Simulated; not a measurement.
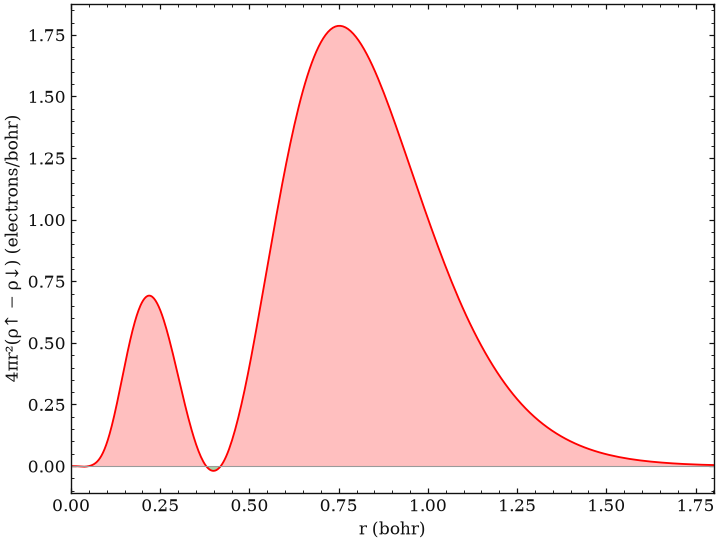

U²⁹⁺ (Z = 92, 63 electrons); electrons: [Kr] 4d10 4f14 5s2 5f1 (high spin). Level of theory: scalar-relativistic Kohn-Sham, PBE, spin-polarised, spherical densities, finite nucleus. Computed with the in-house radial solver.

```
Z 92
configuration [Kr] 4d10 4f14 5s2 5f1
relativity scalar-relativistic
functional pbe,pbe
spin polarised
nucleus finite rms 5.8571 fm
c 137.035999084
```

The plot shows the radial spin density.

**Describe it and give its main numbers.**

The curve integrates to 1 unpaired electron, held by 5f (+1). Its largest value, 1.79 electrons/bohr, lies near r = 0.75 bohr. Regions of the opposite sign are negligible.

Run time: the run behind this took 0.26 s of wall time on one thread (processor not recorded).
